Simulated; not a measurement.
**The H-SiC-H chair bilayer (AA) between two gates**

How do the bands of the H-SiC-H chair bilayer (AA) follow a displacement field between two gates?

Program: an electronic-structure code. Level of theory: plane-wave DFT, PBE-D3(BJ), built-in PAW. Results are calculated unless marked as measured.

## 1. The structure

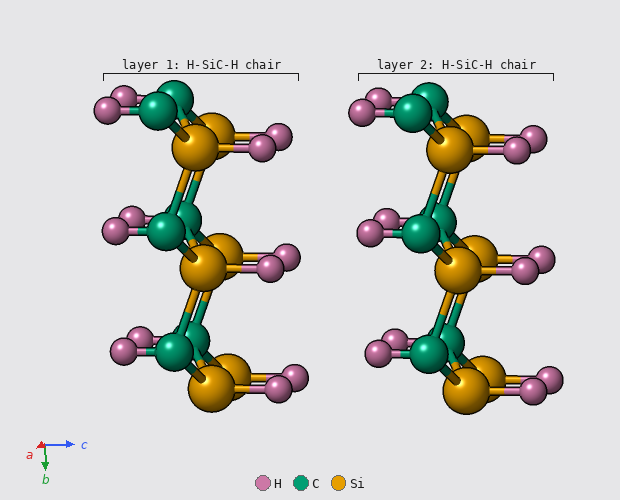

The starting structure, seen from the side, with the c axis across the page (hydrogen pink, carbon teal, silicon orange). 2×3×1 cells are drawn.

The cell holds 8 atoms: 4 H, 2 C and 2 Si. Its edges and angles: a = 3.086 Å, b = 3.086 Å, c = 48.027 Å, α = 90.0°, β = 90.0°, γ = 120.0°. Regions: layer 1: H-SiC-H chair, 4 atoms (2 H, 1 C and 1 Si); layer 2: H-SiC-H chair, 4 atoms (2 H, 1 C and 1 Si). Vacuum lies along c.

## 2. Relaxation

The starting cell is a guess, so the in-plane lattice and the atoms are relaxed first, with the slab cut off from its images along the normal.

Input file input.yaml:

```yaml
crystal:
  lattice:
    - [3.0855, 0.0, 0.0]
    - [-1.54275, 2.6721213834, 0.0]
    - [0.0, 0.0, 48.0266666687]
  atoms:
    - { symbol: H, position: [0.6666666667, 0.3333333333, 0.4112298723] }
    - { symbol: C, position: [0.6666666667, 0.3333333333, 0.4335091616] }
    - { symbol: Si, position: [0.3333333333, 0.6666666667, 0.4464880622] }
    - { symbol: H, position: [0.3333333333, 0.6666666667, 0.4760549694] }
    - { symbol: H, position: [0.6666666667, 0.3333333333, 0.5239450306] }
    - { symbol: C, position: [0.6666666667, 0.3333333333, 0.5462243198] }
    - { symbol: Si, position: [0.3333333333, 0.6666666667, 0.5592032204] }
    - { symbol: H, position: [0.3333333333, 0.6666666667, 0.5887701277] }
  periodic: [true, true, false]
kpoints:
  mp_grid: { grid: [12, 12, 1] }
hamiltonian:
  xc: pbe
  dispersion: d3bj
scf:
  occupations: { method: fermi_dirac, width: 0.05 }
  convergence: { dr2_threshold: 1.0e-09 }
relax:
  f_tol: 0.004
  max_steps: 90
  cell: {}
output:
  write_potential: true
  write_density: true
  volumetric_format: npy
```

Run with:

```console
$ dft run input.yaml --threads 2 --pin off --max-ram 3072MiB --backend cpu --events-out ev --progress --plain --runs-dir out
```

Numbers of over 12 decimals in the logs are rounded to 6 here.

Output:

```text
Warning: relax.cell: scf.convergence.dr2_threshold = 1e-9 eV is looser than the 2.33074849016e-10 eV advised for a relaxation that steers and ends on the stress (1e-10 eV for each atom of the cell: 8, times the square of relax.cell.stress_2d_tol = 0.05 N/m over 18.5 Å (the atoms' height at the walk's start and 5 Å past either face), 2.699e-2 GPa, over a crystal's default 0.05). What an SCF threshold leaves in a stress goes as its square root, and in the free energy as the threshold itself, and one threshold admits the most on a small cell: [figures from the program's tests cut] Set scf.convergence.dr2_threshold to 2.33074849016e-10 eV or tighter. [rest of the remark cut]
Engine: dft, aarch64-unknown-linux-gnu
Pseudopotentials: kind: paw
Pseudopotential: H, paw, valence charge 1, recommended cutoff 420 eV (normal), H.paw
Pseudopotential: C, paw, valence charge 4, recommended cutoff 420 eV (normal), C.paw
Pseudopotential: Si, paw, valence charge 4, recommended cutoff 420 eV (normal), Si.paw
Functional definition: PBE
  parameter kappa = 0.804
  parameter beta = 0.066725
  exchange = pbe_x(kappa = kappa, mu = beta*pi^2/3)
  correlation = pbe_c(beta = beta)
Crystal: 8 atoms, lattice volume = 395.972 Å³
Basis set: ecut = 420 eV, 7697 PW (Γ), exchange–correlation on 48×48×648 points (8 copies of the dense FFT grid, shifted against one another)
Bands: 18, of which v1, the nominal top of the filled ones, is band 10 counted from 1 (9 counted from 0)
Symmetry: 6 space group operations
Space group: P3m1 (ITA 156), of the structure as read, at distance tolerance 7.3e-5 Å
k-points: 19 of 144 (time reversal used)
Non-local potential: H, projectors of the file, l = 0: 2, l = 1: 1
Non-local potential: C, projectors of the file, l = 0: 2, l = 1: 2, l = 2: 1
Non-local potential: Si, projectors of the file, l = 0: 2, l = 1: 2, l = 2: 2
PAW form: soft (Blöchl's): semilocal exchange-correlation on the pseudo side does not see the compensation charge
PAW one-centre angular grid: H, 110 points (default); XC on 64 Gauss nodes
PAW one-centre angular grid: C, 110 points (default); XC on 64 Gauss nodes
PAW one-centre angular grid: Si, 110 points (default); XC on 64 Gauss nodes
Initial density: superposition of atomic densities (neutral atoms: chi_scale 0, normalization atom), corrected by the library's trained network
Initial wavefunctions: pseudopotential atomic-orbital guess
Functional: x = pbe(κ = 0.804, μ = 0.219515), c = pbe(β = 0.066725)
SCF iter   1: F=—  HF=-1838.615995 eV  |F-HF|=—  |Δ(HF+E_count)|=         —  Δρ=1.66e-3  dr2=3.04e-2  ethr=1.77e-3  ⟨swp⟩=13.0  Hψ=3460  notcnv=0  defer=13
preconditioner: auto → Resta (q_TF=auto, 1.659 Å⁻¹)  ε∞=1.5  [insulator: Δε(μ)=3.224 eV  Ē_g=11.838 eV  σ=0.050 eV  W_gap=1.00  n_scr=24 (ndim 8)  ℏωp=8.3 eV  f_vac=0.759  D(μ)=0.00/eV (n_scr^D=0)  ε∞_Penn≈1.5  vacuum switching on, ρ_ref=1.0e-2 e/Å³]
SCF iter   2: F=—  HF=-1838.609215 eV  |F-HF|=—  |Δ(HF+E_count)|=   6.78e-3  Δρ=6.71e-4  dr2=6.88e-3  ethr=1.52e-4  ⟨swp⟩=4.5  Hψ=840  notcnv=0  defer=55
SCF iter   3: F=—  HF=-1838.608348 eV  |F-HF|=—  |Δ(HF+E_count)|=   8.67e-4  Δρ=4.92e-4  dr2=3.73e-3  ethr=3.44e-5  ⟨swp⟩=5.2  Hψ=814  notcnv=0  defer=58
SCF iter   4: F=—  HF=-1838.607549 eV  |F-HF|=—  |Δ(HF+E_count)|=   7.98e-4  Δρ=1.40e-4  dr2=7.25e-5  ethr=1.87e-5  ⟨swp⟩=3.0  Hψ=678  notcnv=0  defer=42
SCF iter   5: F=—  HF=-1838.607555 eV  |F-HF|=—  |Δ(HF+E_count)|=   5.13e-6  Δρ=4.68e-5  dr2=8.63e-6  ethr=3.63e-7  ⟨swp⟩=3.1  Hψ=631  notcnv=0  defer=42
SCF iter   6: F=—  HF=-1838.607556 eV  |F-HF|=—  |Δ(HF+E_count)|=   1.78e-6  Δρ=1.47e-5  dr2=8.96e-7  ethr=4.31e-8  ⟨swp⟩=2.3  Hψ=499  notcnv=0  defer=42
SCF iter   7: F=—  HF=-1838.607604 eV  |F-HF|=—  |Δ(HF+E_count)|=   4.77e-5  Δρ=3.36e-6  dr2=4.98e-8  ethr=4.48e-9  ⟨swp⟩=3.0  Hψ=591  notcnv=0  defer=42
SCF iter   8: F=—  HF=-1838.607604 eV  |F-HF|=—  |Δ(HF+E_count)|=   2.54e-8  Δρ=1.21e-6  dr2=1.69e-8  ethr=2.49e-10  ⟨swp⟩=3.2  Hψ=591  notcnv=0  defer=42
SCF iter   9: F=-1838.607604 eV  HF=-1838.607604 eV  |F-HF|=1.61e-10  |Δ(HF+E_count)|=   1.58e-9  Δρ=3.98e-7  dr2=6.96e-10  ethr=5.00e-12  ⟨swp⟩=10.2  Hψ=2509  notcnv=0
SCF 1 converged in 9 iterations: F = -1838.607604 eV  dr2 = 6.96e-10
  greatest PAW one-centre occupation: 0.649 electrons in one spin orbital (limit 2), on the C atom at site 5 (counted from 0), in its partial waves of l = 0
relax step   1: F+E_penalty+E_count = -1838.60760409 eV  Δ(F+E_penalty+E_count) = +0.000e0 eV  max|allowed force component| = 2.150e0 eV/Å  Δτ_max = 0.0000 Å  P = +1.254 N/m  Ω = 395.972 Å³  fix = [c, alpha, beta]  reactions: c +0.000 N/m  (9 SCF iters, accepted)
Crystal: 8 atoms, lattice volume = 402.885 Å³
Basis set: ecut = 420 eV, 7829 PW (Γ), exchange–correlation on 48×48×648 points (8 copies of the dense FFT grid, shifted against one another)
Initial density: handed on by an earlier stage of this run
Initial wavefunctions: those handed on with the density
SCF iter   1: F=—  HF=-1838.920228 eV  |F-HF|=—  |Δ(HF+E_count)|=         —  Δρ=1.42e-2  dr2=7.38e-1  ethr=3.10e-3  ⟨swp⟩=10.8  Hψ=2788  notcnv=0  defer=1
preconditioner: auto → Resta (q_TF=auto, 1.654 Å⁻¹)  ε∞=1.5  [insulator: Δε(μ)=2.531 eV  Ē_g=11.488 eV  σ=0.050 eV  W_gap=1.00  n_scr=24 (ndim 8)  ℏωp=8.3 eV  f_vac=0.781  D(μ)=0.00/eV (n_scr^D=0)  ε∞_Penn≈1.5  vacuum switching on, ρ_ref=9.6e-3 e/Å³]
SCF iter   2: F=—  HF=-1838.797849 eV  |F-HF|=—  |Δ(HF+E_count)|=   1.22e-1  Δρ=5.13e-3  dr2=1.37e-1  ethr=3.10e-3  ⟨swp⟩=3.5  Hψ=807  notcnv=0  defer=50
SCF iter   3: F=—  HF=-1838.777879 eV  |F-HF|=—  |Δ(HF+E_count)|=   2.00e-2  Δρ=3.51e-3  dr2=2.96e-2  ethr=6.83e-4  ⟨swp⟩=4.9  Hψ=919  notcnv=0  defer=54
SCF iter   4: F=—  HF=-1838.775985 eV  |F-HF|=—  |Δ(HF+E_count)|=   1.89e-3  Δρ=6.25e-4  dr2=1.19e-3  ethr=1.48e-4  ⟨swp⟩=3.9  Hψ=739  notcnv=0  defer=48
SCF iter   5: F=—  HF=-1838.775937 eV  |F-HF|=—  |Δ(HF+E_count)|=   4.77e-5  Δρ=1.69e-4  dr2=9.73e-5  ethr=5.93e-6  ⟨swp⟩=3.5  Hψ=655  notcnv=0  defer=48
SCF iter   6: F=—  HF=-1838.775966 eV  |F-HF|=—  |Δ(HF+E_count)|=   2.90e-5  Δρ=3.35e-5  dr2=6.77e-6  ethr=4.87e-7  ⟨swp⟩=2.7  Hψ=521  notcnv=0  defer=48
SCF iter   7: F=—  HF=-1838.775964 eV  |F-HF|=—  |Δ(HF+E_count)|=   2.13e-6  Δρ=1.00e-5  dr2=7.75e-7  ethr=3.38e-8  ⟨swp⟩=3.2  Hψ=575  notcnv=0  defer=48
SCF iter   8: F=—  HF=-1838.776012 eV  |F-HF|=—  |Δ(HF+E_count)|=   4.75e-5  Δρ=3.95e-6  dr2=1.06e-7  ethr=3.88e-9  ⟨swp⟩=2.8  Hψ=548  notcnv=0  defer=48
SCF iter   9: F=—  HF=-1838.776012 eV  |F-HF|=—  |Δ(HF+E_count)|=   4.27e-8  Δρ=1.14e-6  dr2=6.39e-9  ethr=5.30e-10  ⟨swp⟩=2.9  Hψ=552  notcnv=0  defer=48
[...]
SCF iter   7: F=—  HF=-1838.804361 eV  |F-HF|=—  |Δ(HF+E_count)|=   1.51e-5  Δρ=1.53e-5  dr2=1.90e-6  ethr=6.67e-8  ⟨swp⟩=3.3  Hψ=614  notcnv=0  defer=53
SCF iter   8: F=—  HF=-1838.804403 eV  |F-HF|=—  |Δ(HF+E_count)|=   4.27e-5  Δρ=6.13e-6  dr2=9.57e-8  ethr=9.51e-9  ⟨swp⟩=2.7  Hψ=506  notcnv=0  defer=53
SCF iter   9: F=—  HF=-1838.804404 eV  |F-HF|=—  |Δ(HF+E_count)|=   2.02e-7  Δρ=1.38e-6  dr2=7.58e-9  ethr=4.79e-10  ⟨swp⟩=3.3  Hψ=642  notcnv=0  defer=53
SCF iter  10: F=-1838.804404 eV  HF=-1838.804404 eV  |F-HF|=3.74e-10  |Δ(HF+E_count)|=   1.20e-8  Δρ=3.05e-7  dr2=3.94e-10  ethr=5.00e-12  ⟨swp⟩=11.4  Hψ=2228  notcnv=0
SCF 3 converged in 10 iterations: F = -1838.804404 eV  dr2 = 3.94e-10
  greatest PAW one-centre occupation: 0.646 electrons in one spin orbital (limit 2), on the C atom at site 5 (counted from 0), in its partial waves of l = 0
relax step   3: F+E_penalty+E_count = -1838.80440367 eV  Δ(F+E_penalty+E_count) = -2.839e-2 eV  max|allowed force component| = 8.315e-2 eV/Å  Δτ_max = 0.1878 Å  P = -0.181 N/m  Ω = 402.094 Å³  energy of the carried Pulay correction = -2.121e-3 eV  fix = [c, alpha, beta]  reactions: c -0.000 N/m  (10 SCF iters, accepted)
[...]
relax step   4: F+E_penalty+E_count = -1838.80481598 eV  Δ(F+E_penalty+E_count) = -4.123e-4 eV  max|allowed force component| = 1.403e-2 eV/Å  Δτ_max = 0.0150 Å  P = -0.141 N/m  Ω = 402.203 Å³  energy of the carried Pulay correction = -2.159e-3 eV  fix = [c, alpha, beta]  reactions: c -0.000 N/m  (8 SCF iters, accepted)
[...]
relax step   5: F+E_penalty+E_count = -1838.80492039 eV  Δ(F+E_penalty+E_count) = -1.044e-4 eV  max|allowed force component| = 2.630e-3 eV/Å  Δτ_max = 0.0035 Å  P = -0.050 N/m  Ω = 401.996 Å³  energy of the carried Pulay correction = -2.088e-3 eV  fix = [c, alpha, beta]  reactions: c -0.000 N/m  (7 SCF iters, accepted)
Initial wavefunctions: pseudopotential atomic-orbital guess (no wavefunctions were taken with the density)
iter 1 solved again at ethr=1.10e-6 eV; its pass at ethr=3.10e-3 eV (dr2=2.20e-4 eV) is discarded
SCF iter   1: F=—  HF=-1838.805691 eV  |F-HF|=—  |Δ(HF+E_count)|=         —  Δρ=6.26e-5  dr2=7.88e-7  ethr=1.10e-6  ⟨swp⟩=4.8  Hψ=4914  notcnv=0
eigensolver tolerance schedule: the retry pair's looser diagonalisation over-reported the residual by 277.48 of it (diagonalisation noise at 0.11 of the residual, at the tolerance the schedule requests for it); recorded, not acted on — ethr = c·dr2/N_el stays at c = 1.0e-1
preconditioner: auto → Resta (q_TF=auto, 1.655 Å⁻¹)  ε∞=1.5  [insulator: Δε(μ)=2.067 eV  Ē_g=11.340 eV  σ=0.050 eV  W_gap=1.00  n_scr=24 (ndim 8)  ℏωp=8.3 eV  f_vac=0.777  D(μ)=0.00/eV (n_scr^D=0)  ε∞_Penn≈1.5  vacuum switching on, ρ_ref=9.3e-3 e/Å³]
SCF iter   2: F=—  HF=-1838.806626 eV  |F-HF|=—  |Δ(HF+E_count)|=   9.35e-4  Δρ=3.14e-5  dr2=1.87e-7  ethr=3.94e-9  ⟨swp⟩=3.6  Hψ=776  notcnv=0
SCF iter   3: F=—  HF=-1838.807103 eV  |F-HF|=—  |Δ(HF+E_count)|=   4.76e-4  Δρ=4.00e-6  dr2=3.70e-8  ethr=9.34e-10  ⟨swp⟩=3.2  Hψ=773  notcnv=0  defer=1
SCF iter   4: F=—  HF=-1838.807124 eV  |F-HF|=—  |Δ(HF+E_count)|=   2.12e-5  Δρ=7.95e-7  dr2=3.62e-9  ethr=1.85e-10  ⟨swp⟩=3.5  Hψ=648  notcnv=0  defer=1
iter 5 met the thresholds in force, and the SCF goes on: an eigenvalue changes by 1.44 meV, over its tolerance of 1.06 meV (output.eigenvalues, Limitations)
SCF iter   5: F=-1838.807125 eV  HF=-1838.807125 eV  |F-HF|=1.93e-7  |Δ(HF+E_count)|=   8.17e-7  Δρ=3.44e-7  dr2=2.27e-10  ethr=5.00e-12  ⟨swp⟩=21.5  Hψ=3492  notcnv=0
SCF iter   6: F=-1838.807125 eV  HF=-1838.807125 eV  |F-HF|=1.31e-10  |Δ(HF+E_count)|=   1.93e-7  Δρ=5.63e-8  dr2=1.32e-11  ethr=1.14e-12  ⟨swp⟩=10.3  Hψ=2441  notcnv=0
SCF 6 converged in 6 iterations: F = -1838.807125 eV  dr2 = 1.32e-11
relax step   6: F+E_penalty+E_count = -1838.80712486 eV  Δ(F+E_penalty+E_count) = -2.204e-3 eV  max|allowed force component| = 1.978e-3 eV/Å  Δτ_max = 0.0000 Å  P = -0.019 N/m  Ω = 401.996 Å³  fix = [c, alpha, beta]  reactions: c -0.000 N/m  stress off target by 1.95e-2 N/m on what of the cell is left free  SCF on the basis re-selected at this cell (its energy is not comparable with the rows above)  (6 SCF iters)
basis re-selected at this cell: Δ(F+E_penalty+E_count) = -2.204e-3 eV, ΔP = +0.030 N/m vs the last step (what re-selecting the basis moved, of the pressure what is left beyond the Pulay correction that the steps carried, after the strain that the cell walked since its last selection, with what the two solves' SCF thresholds leave and, on support functions, any second-order correction that the steps lacked; it is no m [...]
SCF converged after 6 iterations
an eigenvalue changed by more than its tolerance at an iteration that met the thresholds in force, so the SCF went on 1 time: the last check found none over its tolerance
Free energy (F): -1838.807125 eV
Harris-Foulkes:  -1838.807125 eV  (|F-HF|=1.31e-10)
Internal energy: -1838.807125 eV  (E = F + TS)
E sigma→0 (E₀):  -1838.807125 eV
Fermi energy:    -3.473420 eV
--- Per-component energies (eV) ---
  E_band       = -212.124083
  E_kinetic    = 322.669376
  E_local      = -39617.940644  (includes V_loc(G=0)·N_el)
  E_nonlocal   = 111.232035
  E_hartree    = 19627.808866
  E_xc         = -245.074147
  E_vxc        = -262.340874  (∫ρ·V_xc dr)
  E_paw        = -1226.589035  (= ΣΔE_a)
  E_vpaw       = -21.356624  (= ΣTr[D̂ρ^β])
  E_aug_tail   = -0.005172  (compensation charges beyond the density's cutoff)
  E_ewald      = 19189.914832
  E_disp       = -0.823235  (pairwise vdW)
  E_smearing   = -0.000000  (= −TS)
  E_closure    = 0.000000  (closes the sum)
  Σ components = -1838.807125   (vs F -1838.807125, Δ=0.00e0)
--- Forces (eV/Å), atoms counted from 1 ---
  atom   1  H     -0.00000000    -0.00000000    -0.00089862
  atom   2  C      0.00000000     0.00000000     0.00197166
  atom   3  Si    -0.00000000    -0.00000000    -0.00038897
  atom   4  H      0.00000000     0.00000000    -0.00084003
  atom   5  H     -0.00000000    -0.00000000    -0.00084133
  atom   6  C     -0.00000000     0.00000000     0.00197937
  atom   7  Si     0.00000000    -0.00000000    -0.00037969
  atom   8  H      0.00000000     0.00000000    -0.00059407
  max |Σ_I F_I| component: 8.33e-6 eV/Å
--- 2D stress c σ (N/m, compression-positive) ---
       -0.019475       0.000000      -0.000000
        0.000000      -0.019475       0.000000
       -0.000000       0.000000      -0.000000
  P = ½ c Tr σ = -0.0195 N/m
--- Band table (eV; the first three rows and the last of 19) ---
  k-point 0: bands = [... 6 lower, -6.2017, -6.2017, -4.5297, -4.5297, -2.4387 (-2.4387°), -1.5675, -1.0286, -0.3794, ... 4 higher]
  k-point 1: bands = [... 6 lower, -6.6943, -6.3479, -5.0869, -4.6759, -2.3141 (-2.3141°), -1.4249, -0.8880, -0.0978, ... 4 higher]
  k-point 2: bands = [... 6 lower, -6.7217, -6.7073, -6.2796, -5.0354, -1.9606 (-1.9606°), -0.9994, -0.4804, -0.0770, ... 4 higher]
  k-point 18: bands = [... 6 lower, -9.0644, -8.4938, -8.4053, -6.6533, -1.0237, 0.7639, 0.7924, 0.9215, ... 4 higher]
  ° read free of the cell's end (the report's vacuum.weakly_bound_levels)
--- Relaxed structure (5 steps of the walk, 5 accepted, 1 SCFs on fresh bases) ---
  F+E_penalty+E_count = -1838.80712486 eV   max|allowed force component| = 1.978e-3 eV/Å   (the final SCF, on the basis selected at the relaxed cell)
  cell:  # Å, volume = 401.9960 Å³
    - [3.108883, 0, 0]
    - [-1.554441, 2.692371, 0]
    - [0, 0, 48.0266666687]
  atoms:
    - { symbol: H, position: [0.666667, 0.333333, 0.416803] }
    - { symbol: C, position: [0.666667, 0.333333, 0.439836] }
    - { symbol: Si, position: [0.333333, 0.666667, 0.451857] }
    - { symbol: H, position: [0.333333, 0.666667, 0.482959] }
    - { symbol: H, position: [0.666667, 0.333333, 0.517457] }
    - { symbol: C, position: [0.666667, 0.333333, 0.540463] }
    - { symbol: Si, position: [0.333333, 0.666667, 0.552453] }
    - { symbol: H, position: [0.333333, 0.666667, 0.583598] }
```

Wall time 85 s (2 threads of Arm Neoverse N1, shared host); peak memory 0.59 GiB.

The steps of the relaxation:

```
step  energy less that of the first step (eV)  largest force component (eV/Å)  volume (Å³)
   1                                   0.0000                          2.1502       395.97
   2                                  -0.1684                          0.5186       402.88
   3                                  -0.1968                          0.0832       402.09
   4                                  -0.1972                          0.0140       402.20
   5                                  -0.1973                          0.0026       402.00
  6*                                  -0.1995                          0.0020       402.00
```

Relaxation steps marked * repeat the geometry before them on a plane-wave basis chosen anew for their cell, so energy and pressure can jump there.

The run keeps the 6 symmetry operations that it works with, so distortions that break them were not tested.

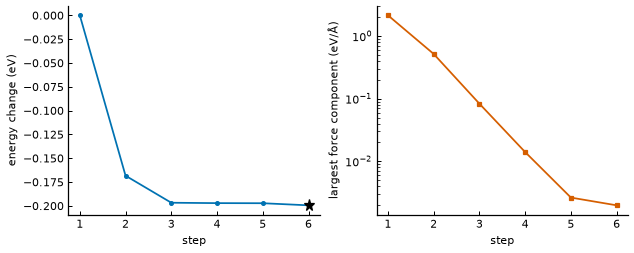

Energy and largest force along the relaxation. Stars mark steps on a basis chosen anew.

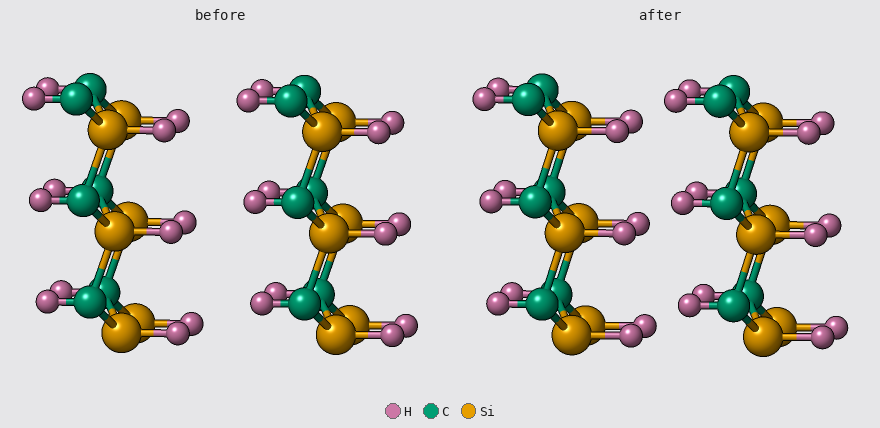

The structure before and after the relaxation, drawn at the same scale.

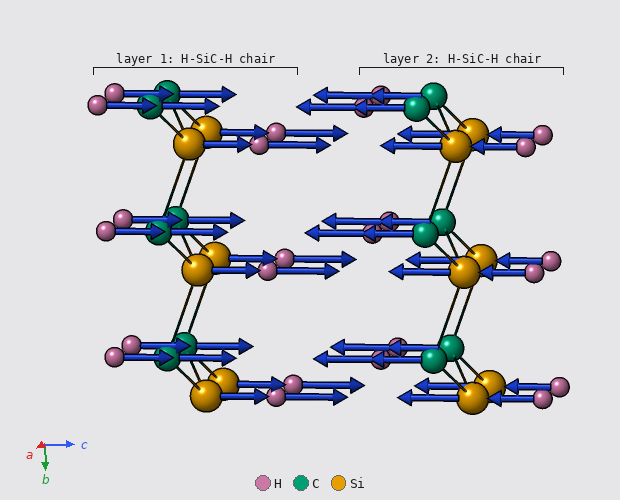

Displacements in the relaxation, exaggerated, measured against the changing cell; the longest in the cell stands for 0.33 Å. 2×3×1 cells are drawn.

```
cell as run  before  after  change
      a (Å)   3.086  3.109  +0.8 %
      b (Å)   3.086  3.109  +0.8 %
```

The atoms that moved most (Å, along periodic axes as changes of fractional coordinates times the final cell, across vacuum about the mean position):

```
atom     dx     dy      dz  length
  H4  0.000  0.000   0.332   0.332
 Si7  0.000  0.000  -0.324   0.324
  H5  0.000  0.000  -0.312   0.312
  C2  0.000  0.000   0.304   0.304
  C6  0.000  0.000  -0.277   0.277
  H1  0.000  0.000   0.268   0.268
 Si3  0.000  0.000   0.258   0.258
  H8  0.000  0.000  -0.248   0.248
```

This step gave:

```
gap on the k-mesh : 2.091 eV
```

The lattice constant a goes from 3.086 to 3.109 Å.

(Part 1 of 3 ends here.)

[Logs are printed without paths, hosts, clocks, repeated set-up lines and the standing remarks that a program may print on its own settings, such as how far it seeks lower states.]

[Hosts, paths, dates, database ids (printed as entryN), source tags and the programs' standing remarks are cut or masked in the printed files.]

[Maps of the electrostatic potential energy from the program leave out the sawtooth potential of an applied field or a dipole correction, so their vacuum need not be flat; planar profiles and work functions include it.]
